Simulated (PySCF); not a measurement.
## Electronic structure of C$_{7}$H$_{9}$NSi (SMILES [H]/N=C/C(=C=C)C#C[SiH2]C) in real space

Input file:

```
{"job": {"kind": "nmr", "xc": "PBE0", "basis": "pcSseg-1"}, "charge": 0, "multiplicity": 1}
C     -3.225478    -0.399574     1.328446
C     -2.332659    -0.437971     0.401835
C     -1.415221    -0.481353    -0.544370
C     -0.075673    -0.102148    -0.266835
C      1.075974     0.208444    -0.070536
Si     2.828139     0.681481     0.272403
C      2.963546     1.077637     2.123348
C     -1.713024    -0.916762    -1.910337
N     -2.873316    -1.280164    -2.240065
H     -3.422154    -1.249003     1.964187
H     -3.825454     0.479140     1.506971
H      3.692878    -0.453705    -0.077593
H      3.161779     1.857431    -0.542965
H      2.333461     1.920749     2.393797
H      3.984975     1.325469     2.398944
H      2.654681     0.229532     2.728633
H     -0.841055    -0.888972    -2.580022
H     -2.980159    -1.563913    -3.210799
```

Launched as:

```sh
OMP_NUM_THREADS=1 python probes_run.py task.json out
```

Geometry: GFN2-xTB.

Computed with PBE0/pcSseg-1, SCF density, gas phase, non-relativistic (PySCF 2.14.0).

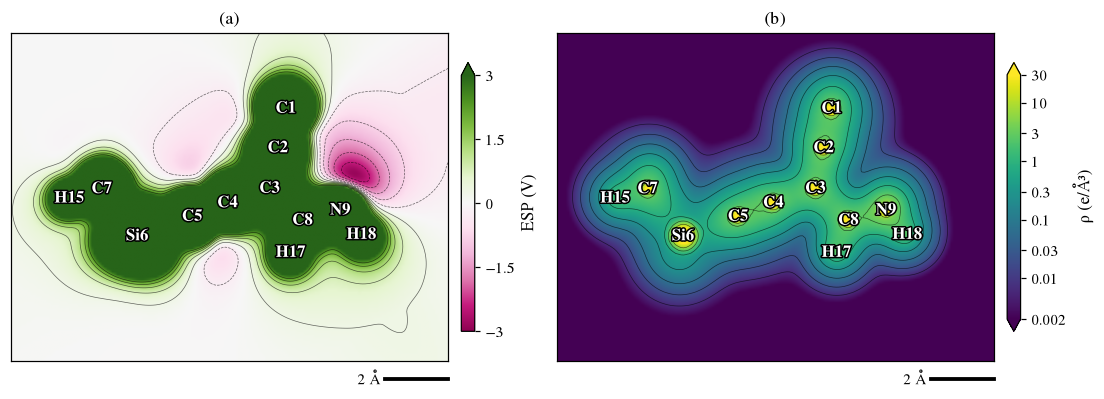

Figure 1. (a) electrostatic potential; (b) electron density on the plane of atoms C2, C3 and C4.

Question: Interpret the plot.

Answer: The plane passes through C, Si, N and H nuclei.
C–C (1.21 Å): ρ at the midpoint is about 2.7 e/Å³.
C–N (1.26 Å): ρ is about 2.8 e/Å³ halfway.
C–Si (1.85 Å): ρ is about 0.92 e/Å³ halfway.
N–H (1.02 Å): ρ is about 2.8 e/Å³ halfway.
C–C (1.29 Å): ρ is about 2.4 e/Å³ halfway.
In this plane, outside the dense part of the molecule, the potential is most negative (−2.9 V) near N9.

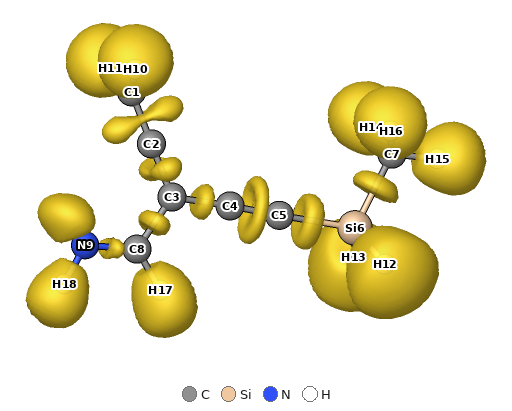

Figure 2. Isosurface of the ELF at 0.85 (yellow), seen at a tilt. Only the valence region is drawn (cores and ρ < 0.01 e/Å³ removed).

Question: What do the ELF domains correspond to?

Answer: The ELF exceeds this value in five regions between bonded C–C atoms (shared pairs), one region between bonded C–N atoms (shared pairs), two regions between bonded C–Si atoms (shared pairs), nine regions around hydrogen nuclei and one lobe on N, pointing away from the bonds (lone pairs). Along the contacts the grid gives the following. C–C (1.21 Å): the ELF peaks at about 0.90 between the atoms: a multiple bond. C–N (1.26 Å): the ELF peaks at about 0.90 between the atoms (a multiple bond).

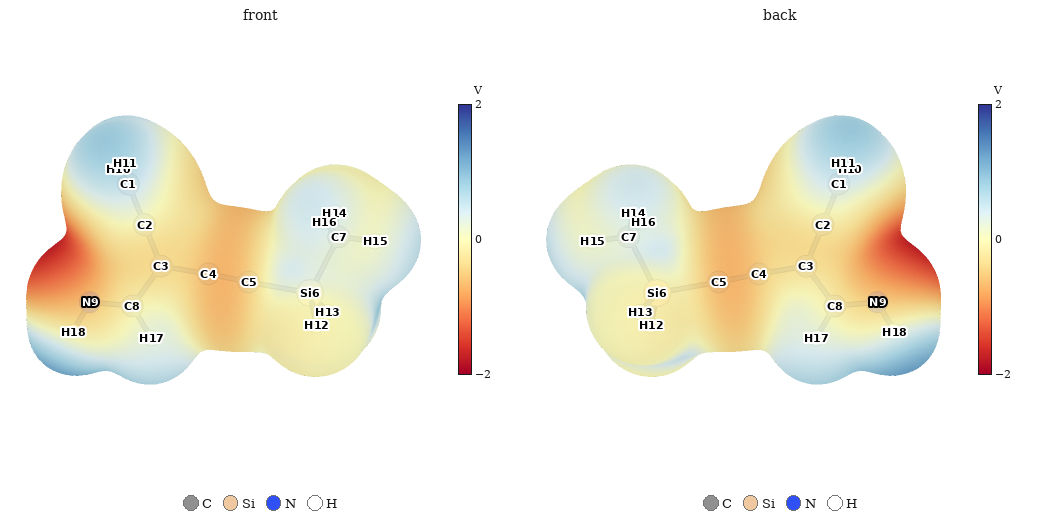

Figure 3. The electrostatic potential painted on the density surface at 0.001 e/bohr³, seen from the front and from behind; the colour scale runs from red (negative) to blue (positive).

Question: Which sites attract a positive test charge, and which a negative one?

Answer: A positive charge is drawn to the negative regions and a negative charge to the positive ones. The most negative region (about −1.7 V) lies over N9, the most positive (about +1.2 V) over H18. N9 is a likely acceptor of a hydrogen bond.

Time and hardware: the PBE0/pcSseg-1 NMR shielding run behind this (18 atoms in its input) took 46 s of wall time on one thread of Arm Neoverse V2, with a peak memory of 0.91 GiB. The host was shared, so the time is rough.
